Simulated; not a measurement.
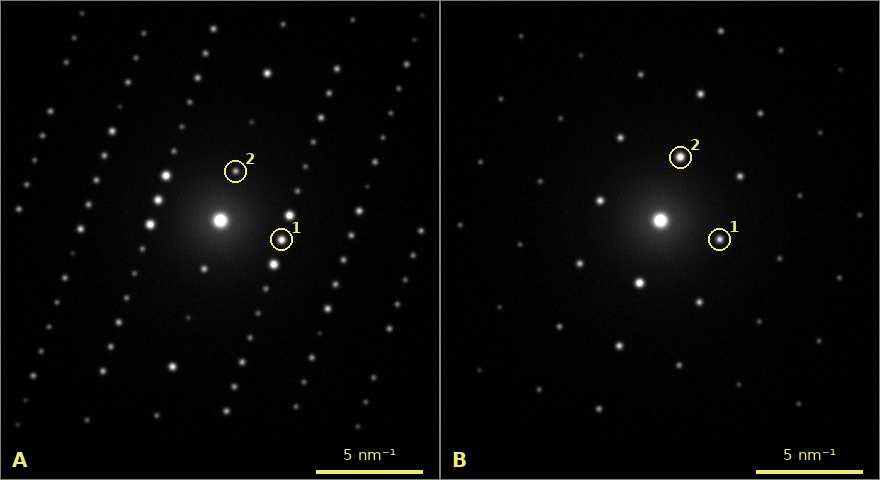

Kinematic electron diffraction patterns (300 kV, B = 0.5 Å², same scale) along [011] of the run's own cell, for the start and the end of one relaxation of Sr2Ti with DFT PBE, scalar-relativistic, plane waves, PAW. k mesh 6×6×10. The start is a generated model structure, and the relaxation ends in the nearest stationary point of its symmetry, not necessarily the ground state. Spot 1 is 0 -1 1 and spot 2 is 2 0 0 in both.

Start structure:

```
CELL_PARAMETERS angstrom
8.19763 0.00000 0.00000
0.00000 8.36595 0.00000
0.00000 0.00000 3.52140
ATOMIC_POSITIONS crystal
Sr 0.82386 0.29668 0.50000
Sr 0.67614 0.79668 0.00000
Sr 0.17614 0.70332 0.50000
Sr 0.32386 0.20332 0.00000
Ti 0.50000 0.50000 0.50000
Ti 0.00000 0.00000 0.00000
```

Which pattern belongs to the start structure, and which to the relaxed one?

A is the start: its cell gives d(1) = 3.246 Å, d(2) = 4.099 Å and an angle of 90.0°. B is the relaxed structure, with d(1) = 3.351 Å (+3.2 %), d(2) = 3.183 Å (-22.3 %) and 90.0°.

Name reflections whose intensity changes strongly on relaxation.

1 -1 1, 5 1 -1, 1 -2 2 fade out of sight; 4 0 0 goes from 0.48 to 24 % of the strongest spot; 2 -2 2 goes from 24 to 1.2 % of the strongest spot; 2 0 0 goes from 12 to 100 % of the strongest spot. The relaxed structure has a primitive cell 2 times smaller, so superlattice reflections of the start become extinct.

What did the relaxation do to the structure and the energy?

The volume changed by -8.2 % to 36.97 Å³ an atom; with the mean shift removed, the atoms moved by up to 1.13 Å relative to the cell; the space group went from Pnnm (No. 58) to Immm (No. 71); the free energy fell by 70 meV an atom. Relaxed cell: a = 6.367 Å, b = 9.765 Å, c = 3.568 Å, α = 90.00°, β = 90.00°, γ = 90.00°.

Time and hardware: the PBE cell relaxation behind this (6 atoms in its input) took 19 min of wall time on one thread of Intel Xeon Platinum 8488C (Sapphire Rapids), with a peak memory of 0.93 GiB. Launch command: `dft run input.yaml --threads 1 --pin off --max-ram 2560MiB --backend cpu --events-out ev --progress --plain --runs-dir out`. The host was shared, and the program was a development build.
